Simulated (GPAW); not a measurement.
# STM contrast on Y2C(OH)2 MXene monolayer, part 2 of 2

What would a tunnelling microscope show on Y2C(OH)2 MXene monolayer?

GPAW 26.7.0; GPAW, PAW setups; layer in a repeated cell with vacuum, relaxation of atoms and in-plane cell (the session's first sound run).

So far. Step 2 (Relaxation): The relaxation lowered the energy of the cell by 0.154 eV (energies extrapolated to zero smearing; the optimiser's log prints free energies). The largest force left on a free atom is 0.020 eV/Å.

## 3. The slab's potential (continued)

Level of this step: GPAW, PAW setups; slab in vacuum (GPAW).

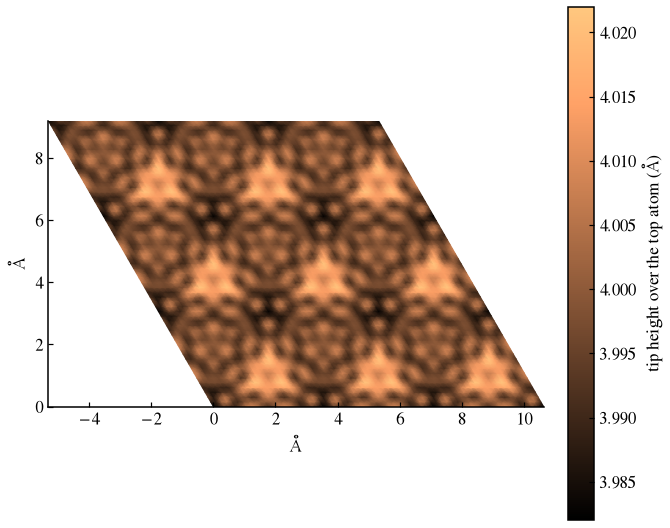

Tip height over the top atom over a1 and a2. Sample bias -1 V, constant current at the mean current 4.0 Å over the top atom. The cell is repeated, with its origin at the lower left corner.

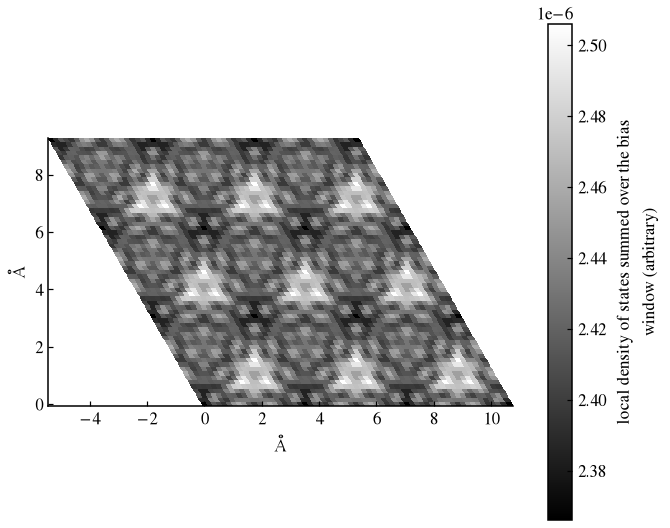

Local density of states summed over the bias window over a1 and a2. Sample bias -1 V, constant height 4.0 Å over the top atom. The cell is repeated, with its origin at the lower left corner.

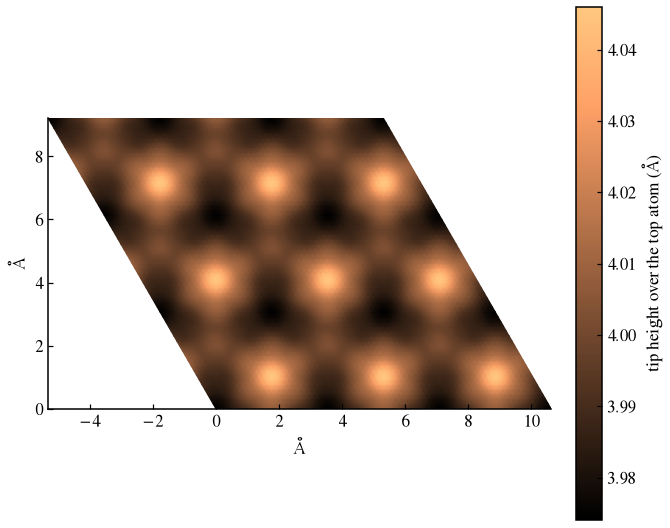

Tip height over the top atom over a1 and a2. Sample bias 1.5 V, constant current at the mean current 4.0 Å over the top atom. The cell is repeated, with its origin at the lower left corner.

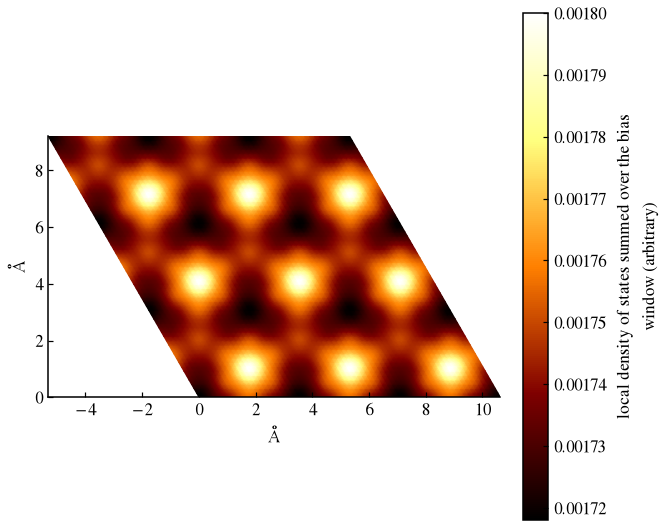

Local density of states summed over the bias window over a1 and a2. Sample bias 1.5 V, constant height 4.0 Å over the top atom. The cell is repeated, with its origin at the lower left corner.

Force by atom:

```csv
atom,x (eV/Å),y (eV/Å),z (eV/Å),size
H1,0.0000,0.0000,-0.0844,0.0844
O2,0.0000,0.0000,0.0793,0.0793
Y3,0.0000,0.0000,0.0143,0.0143
C4,0.0000,0.0000,0.0000,0.0000
Y5,0.0000,0.0000,-0.0143,0.0143
O6,0.0000,0.0000,-0.0793,0.0793
H7,0.0000,0.0000,0.0844,0.0844
```

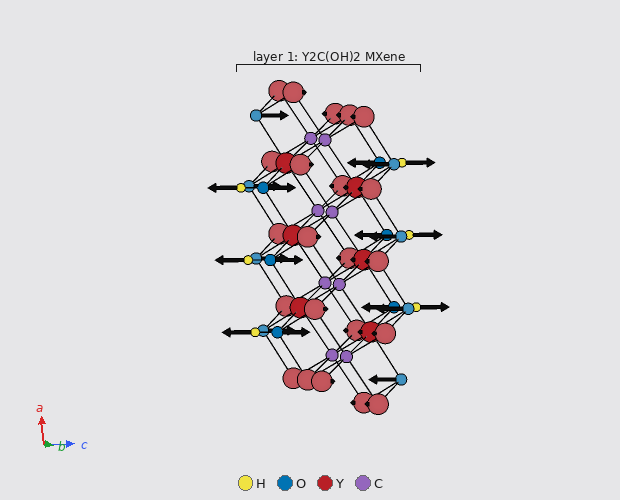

Force as arrows, the longest 0.0844 eV/Å. 3×1×1 cells are drawn. Some periodic images of atoms are drawn too.

The layer is gapped, so the Fermi level lies somewhere inside the gap, set by smearing and numerics, and these work functions are no property of the material; the band edges below the vacuum level are. The potential is flat to 3.4e-6 eV/Å where it is read, so the vacuum is wide enough.

## 4. Results

| Quantity | Value |
| --- | --- |
| work function, both faces (Fermi level placed in the gap by the smearing) | 1.37 eV |
| ionisation energy from the upper face (highest filled level on the mesh) | 1.62 eV |
| electron affinity from the upper face (lowest empty Kohn-Sham level on the mesh) | 1.20 eV |
| dipole along the normal | 2.7e-4 e Å |
| corrugation at -2 V | 0.0417 Å |
| corrugation at -1 V | 0.0406 Å as printed, 0.028 Å or less without short-wave noise |
| corrugation at 1.5 V | 0.0717 Å |

What this shows: At -1 V GPAW's map carries short-wave noise, which can't be real at this height: without waves under 1.5 Å it spans 0.028 Å against 0.041 Å printed. The reading below uses the filtered value, which may still be too high. The corrugation at constant current is largest at 1.5 V, where the tip height varies by 0.072 Å over the cell. Negative sample bias images filled states, positive bias empty ones. The levels nearest the Fermi level on the mesh lie 0.419 eV apart, so the slab is gapped there: the smearing puts the Fermi level inside the gap, and from either face the ionisation energy is the work function plus 0.25 eV. Both are Kohn-Sham levels on the mesh, and semilocal gaps are too small, so the affinity tends to come out too large and the ionisation energy too small. The images are of Tersoff-Hamann type: an s-wave tip, no tip-sample forces, heights closer than in a microscope. Biases count from a Fermi level whose place in the gap is arbitrary, so only their reach past the band edges has a meaning. The small printed dipole stands for a step of -4.5 meV from the lower to the upper face, and the probes find -4.2 meV; values this small are near the numerical noise of both. The layer's cell and atoms come from the relaxation; spin-orbit coupling and temperature are left out.

Measured cost of the runs behind these results (GPAW, PBE, Y2H2CO2, 7 atoms, k-mesh 9×9), all on 1 thread of Arm Neoverse V1, shared host:

| run | cutoff | wall time |
| --- | --- | --- |
| relaxation | 600 eV | 9.6 min |
| whole script | 500 eV | 3.3 min |

[Logs are printed without paths, hosts, clocks, repeated set-up lines and the standing remarks that a program may print on its own settings, such as how far it seeks lower states.]

[Hosts, paths, dates, database ids (printed as entryN), source tags and the programs' standing remarks are cut or masked in the printed files.]
